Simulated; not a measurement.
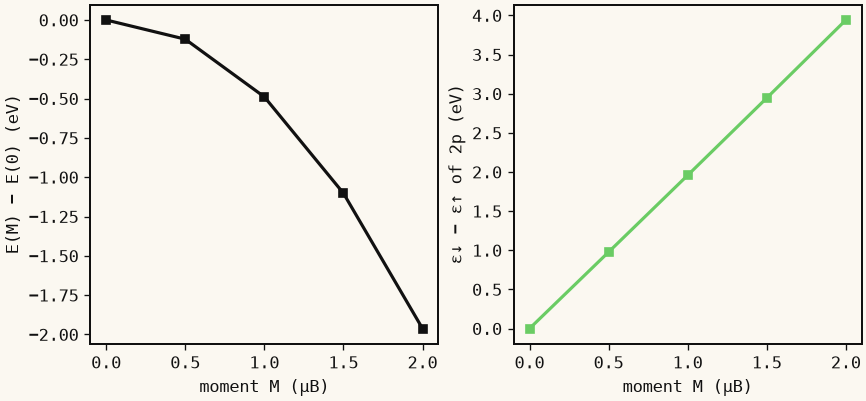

For F⁺ in [He] 2s2 2p4, the spin moment of the 2p shell is fixed at a series of values. Level of theory: scalar-relativistic Kohn-Sham, PBE, spin-polarised, spherical densities, finite nucleus. Computed with the in-house radial solver. The plot shows the energy and the exchange splitting.

### What is the spin-polarisation energy, and which exchange integral follows?

The energy falls with the moment, to −1.96 eV at M = 2 μB, the largest moment run, in line with Hund's first rule (at fractional spins the functional's fractional-spin error adds to the fall). A fit E = −I M²/4 gives an exchange integral I of about 2.0 eV, and the exchange splitting grows nearly in proportion to M, to 3.94 eV (2.0 eV per μB).

Run times: 5 timed runs behind this needed 0.05 to 0.06 s of wall time each (median 0.06 s), on one thread (processor not recorded).
